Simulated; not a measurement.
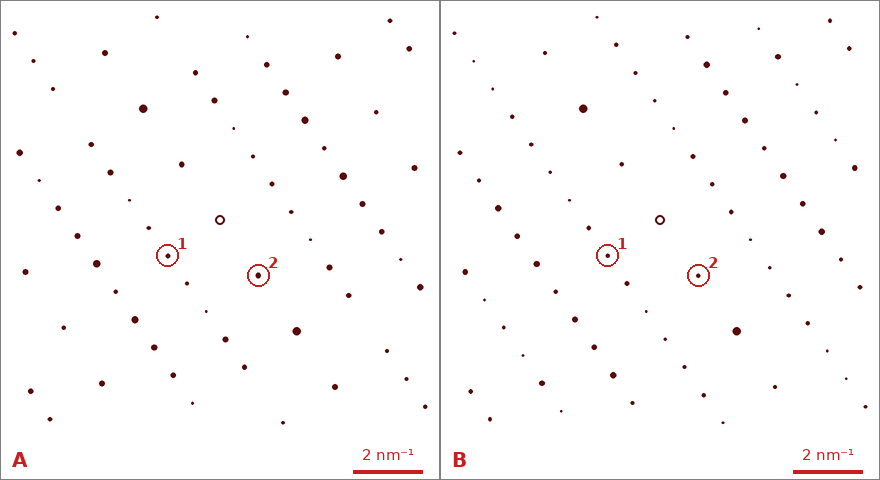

Kinematic electron diffraction patterns (120 kV, B = 0.5 Å², same scale) along [1-10] of the run's own cell, for the start and the end of one relaxation of Bi2As with the program, DFT, PAW plane waves, r2scan. k mesh 6×6×4. The start is a generated model structure, and the relaxation ends in the nearest stationary point of its symmetry, not necessarily the ground state. Spot 1 is -1 -1 0 and spot 2 is 0 0 -2 in both.

Start structure:

```
Bi As
1.0
     3.12489    5.41247    0.00000
    -3.12489    5.41247    0.00000
     0.00000    0.00000   10.13244
Bi As
8 4
Direct
  0.00000 0.00000 0.00000
  0.00000 0.00000 0.50000
  0.83300 0.83300 0.25000
  0.16700 0.66600 0.75000
  0.33400 0.83300 0.25000
  0.16700 0.16700 0.75000
  0.83300 0.33400 0.25000
  0.66600 0.16700 0.75000
  0.33330 0.33340 0.06300
  0.66660 0.66670 0.56300
  0.33330 0.33340 0.43700
  0.66670 0.66670 0.93700
```

**Which pattern belongs to the start structure, and which to the relaxed one?**

A is the start: its cell gives d(1) = 5.412 Å, d(2) = 5.066 Å and an angle of 90.0°. The spot positions hardly differ, so the intensities decide: those computed from the start structure match A, and B is the relaxed structure.

**Name reflections whose intensity changes strongly on relaxation.**

1 1 5 comes into sight; 1 1 -3 goes from 22 to 1.5 % of the strongest spot; 1 1 -4 goes from 12 to 3.3 % of the strongest spot; 1 1 -1 goes from 3.1 to 9.1 % of the strongest spot.

**Summarise the relaxation behind the change.**

The cell was held fixed; with the mean shift removed, the atoms moved by up to 0.86 Å relative to the cell; the space group stayed P6_3/mmc (No. 194); the free energy fell by 160 meV an atom.

The run behind this (12 atoms in its input) took 5 min of wall time on 2 threads of Intel Xeon 6975P-C (Granite Rapids). Command: `dft run input.yaml --threads 2 --pin off --max-ram 3584MiB --backend cpu --events-out ev --progress --plain --runs-dir out`. The host was shared with other jobs. The program was a development build.
